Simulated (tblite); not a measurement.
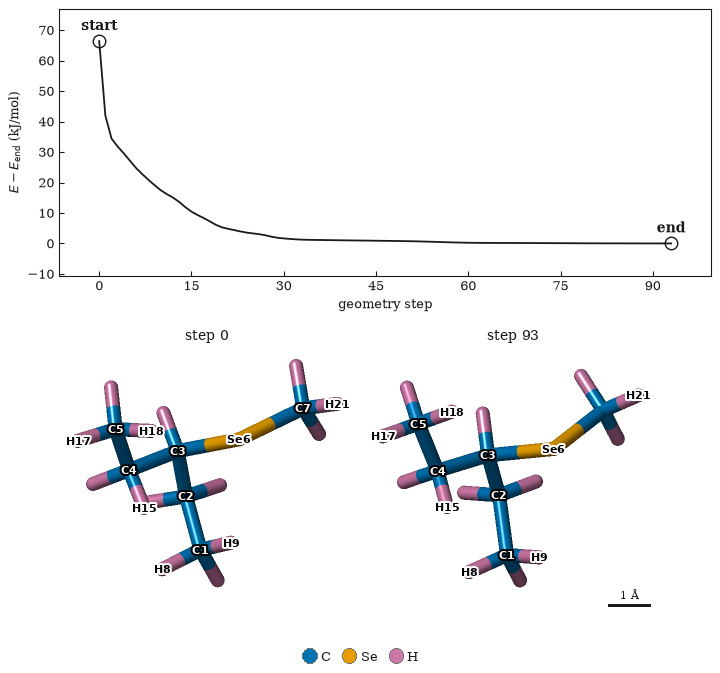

First and last geometry of a relaxation of C₆H₁₄Se, with the history of the run. The picture is a stick view, seen at a tilt.

Level of theory: tblite 0.8.0, GFN2-xTB geometry optimisation, gas phase. 

Read the history and describe the run.

Answer. It converged. After 93 geometry steps the energy has fallen by 66.4 kJ/mol. An H atom moves most after the best rigid fit: 0.58 Å. By element the largest moves are H 0.58 Å, Se 0.41 Å, C 0.26 Å. Some distances before and after: C–Se 1.902 → 2.002 Å, C–H 1.139 → 1.093 Å, C–H 1.117 → 1.093 Å, C–Se 1.936 → 1.952 Å. Among the angles between lasting bonds that change: C–Se–C 113.8° → 98.2°, Se–C–H 113.3° → 104.2°, C–C–C 105.7° → 113.3°.

| step | E − E(0), kJ/mol |
| --- | --- |
| 0 | 0.00 |
| 1 | -24.41 |
| 2 | -31.96 |
| 3 | -34.59 |
| 4 | -36.84 |
| 5 | -39.27 |
| 6 | -41.65 |
| 7 | -43.65 |
| 8 | -45.49 |
| 9 | -47.27 |
| 10 | -48.92 |
| 14 | -54.47 |
| 19 | -60.31 |
| 23 | -62.47 |
| 27 | -63.72 |
| 32 | -65.04 |
| 36 | -65.26 |
| 41 | -65.40 |
| 45 | -65.49 |
| 49 | -65.60 |
| 54 | -65.84 |
| 58 | -66.07 |
| 62 | -66.20 |
| 67 | -66.24 |
| 71 | -66.26 |
| 76 | -66.31 |
| 80 | -66.35 |
| 84 | -66.36 |
| 89 | -66.38 |
| 93 | -66.39 |

Run time: the GFN2-xTB geometry optimisation behind this (21 atoms in its input) needed 1.1 s of wall time on one thread of Arm Neoverse N1, with a peak memory of 0.18 GiB. The host was shared with other jobs, which can slow a run.
